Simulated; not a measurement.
# Kr⁴⁺ in [Ar] 3d9 4s2 4p2 5s1: an all-electron calculation

Aim: the levels, the sizes of the orbitals and the parts of the energy of the krypton ion Kr4+.

Program: a radial shooting solver on a logarithmic mesh, Libxc functionals. Level of theory: scalar-relativistic Kohn-Sham, XLYP, spin-polarised, spherical densities, point nucleus; open shells are filled with parallel spins first. These are calculated values, not measurements, unless marked.

## (1) Starting point

```
element       : krypton (Z = 36)
charge        : +4
electrons     : 32
configuration : [Ar] 3d9 4s2 4p2 5s1
```

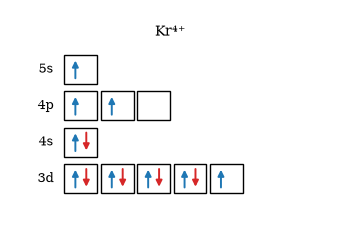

The shells outside the core, filled by Hund's rule for the drawing.

In the logs a row gives level, spin channel, occupation and eigenvalue; Etot, Ekin, Encl (electron-nucleus), Eh (Hartree) and Exc are energies, all in hartree; err is the last residual, it the number of iterations.

## (2) Self-consistent calculation

Settings of this run:

```text
Z 36
configuration [Ar] 3d9 4s2 4p2 5s1 4d0 5p0
relativity scalar-relativistic
functional xlyp
spin polarised
nucleus point
c 137.035999084
```

What it wrote:

```text
1s      1   1.0000        -523.60235677
2s      1   1.0000         -71.67230776
2p      1   3.0000         -63.73916586
3s      1   1.0000         -12.61697883
3p      1   3.0000         -10.08429320
3d      1   5.0000          -5.90395582
4s      1   1.0000          -3.05505071
4p      1   2.0000          -2.40440275
5s      1   1.0000          -1.20389978
4d      1   0.0000          -1.46597444
5p      1   0.0000          -1.00130884
1s      2   1.0000        -523.59147924
2s      2   1.0000         -71.62360671
2p      2   3.0000         -63.69754284
3s      2   1.0000         -12.54039019
3p      2   3.0000         -10.00661583
3d      2   4.0000          -5.82087068
4s      2   1.0000          -2.94745464
4p      2   0.0000          -2.30145389
5s      2   0.0000          -1.15340619
4d      2   0.0000          -1.38327148
5p      2   0.0000          -0.94804365
Etot -2782.2011862012914
Ekin 2846.4157861006042
Encl -6621.165732795373
Eh 1087.10673766309
Exc -94.55797716961283
err 2.6277817942199493e-09
it 14
```

## (3) Orbitals and density

From the orbitals of this run (lengths in bohr):

```tsv
level	occupation	energy (eV)	<r>	outermost maximum (interpolated)	90 % within	nodes
1s up	1	-14247.9	0.04148	0.0271	0.0742	0
1s down	1	-14247.6	0.04148	0.0271	0.0742	0
2s up	1	-1950.3	0.1835	0.154	0.284	1
2s down	1	-1949.0	0.1834	0.154	0.284	1
2p up	3	-1734.4	0.1601	0.123	0.261	0
2p down	3	-1733.3	0.1600	0.123	0.261	0
3s up	1	-343.33	0.5251	0.465	0.779	2
3s down	1	-341.24	0.5254	0.465	0.780	2
3p up	3	-274.41	0.5329	0.460	0.810	1
3p down	3	-272.29	0.5333	0.460	0.810	1
3d up	5	-160.65	0.5358	0.405	0.869	0
3d down	4	-158.39	0.5361	0.405	0.869	0
4s up	1	-83.132	1.364	1.24	1.97	3
4s down	1	-80.204	1.370	1.23	1.99	3
4p up	2	-65.427	1.505	1.35	2.20	2
4p down	0	-62.626	1.521	1.35	2.23	2
4d up	0	-39.891	1.908	1.66	2.85	1
4d down	0	-37.641	1.953	1.70	2.92	1
5s up	1	-32.760	2.914	2.80	4.10	4
5p up	0	-27.247	3.246	3.12	4.59	3
```

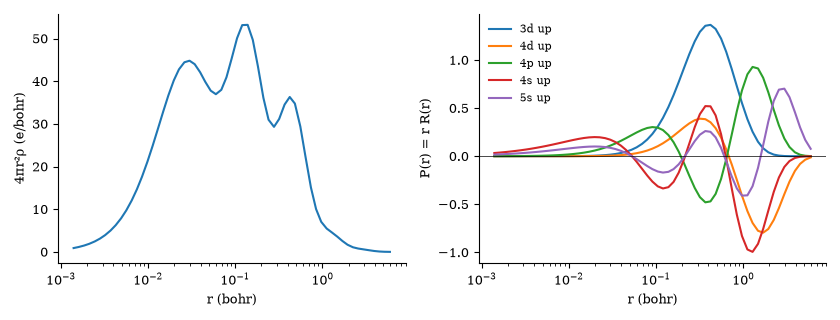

Radial density (left) and radial functions of outer levels (right).

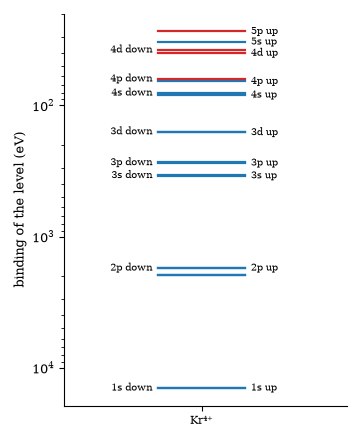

Level scheme on a logarithmic scale; filled levels blue, empty ones red.

Radial Coulomb (F) and exchange (G) integrals, eV:

```tsv
integral	shells	value
F0	5s, 5s	8.369
F0	5s, 4p	10.154
G1	5s, 4p	1.013
F0	5s, 4s	10.323
G0	5s, 4s	0.676
F0	5s, 3d	11.371
G2	5s, 3d	0.434
F0	5s, 4d	9.671
G2	5s, 4d	2.044
F0	4p, 4p	16.252
```

X-ray form factor f at sin θ/λ (1/Å): 0.05: 31.56, 0.15: 28.86, 0.25: 25.65, 0.4: 21.21, 0.6: 16.35, 1: 9.78, 1.5: 6.40.

## (4) Summary of results

| quantity | value |
| --- | --- |
| total energy | -2782.20119 hartree |
| exchange-correlation share of it | 3.40 % |
| −T/E | 1.0231 |
| highest occupied level | 5s up, -32.760 eV |
| most extended occupied level | 5s up, <r> = 2.91 bohr |
| radius at density 0.001 e/bohr³ | 3.98 bohr |
| maxima of the radial density | 3 |

The radial density shows 3 maxima for 5 occupied principal shells; where shells overlap, one shows as a shoulder or not at all. Relativity lifts −T/E to 1.023. This is not the tabulated ground configuration, so its levels and sizes aren't those of the ground state, and no measured value stands beside it.

Cost: the run behind this took 0.2 s of wall time on one thread (processor not recorded).
